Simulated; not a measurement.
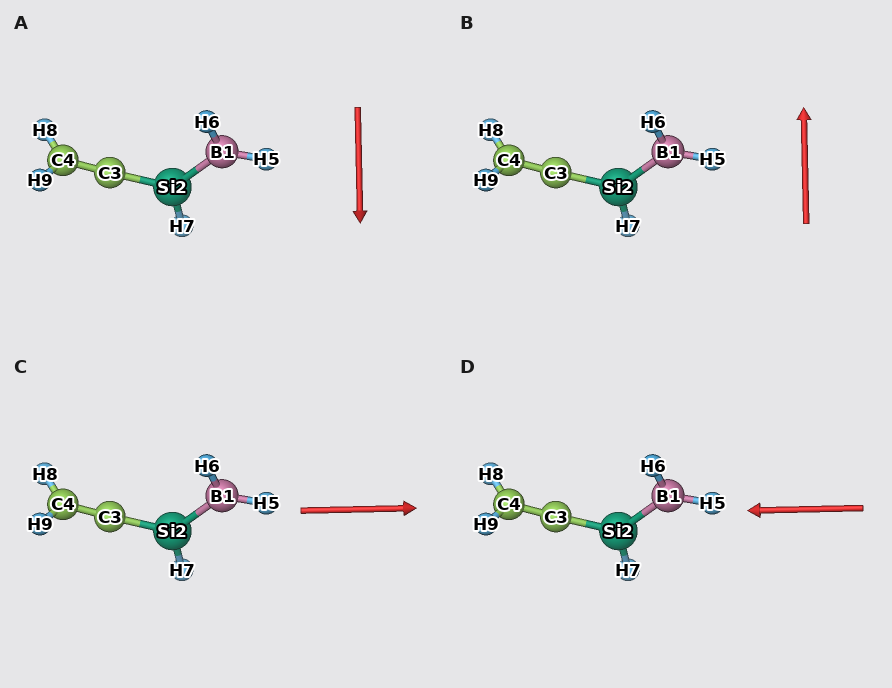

The same molecule four times, each with an arrow. The computed structure is the end point of a PBE0-D4/def2-TZVP optimisation. No frequency run is at hand to confirm it as a minimum. Level of theory: RKS PBE0-D4/def2-TZVP.

**Which arrow points along the dipole moment, from the negative to the positive end?**

D. The dipole moment is 0.97 D; it points from the side of H5 to the side of H8, H9 (the outermost atoms at the two ends).

The PBE0-D4/def2-TZVP run behind this (9 atoms in its input) took 28 s of wall time on 2 threads of Arm Neoverse V1. The host was shared with other jobs. The program was a development build.
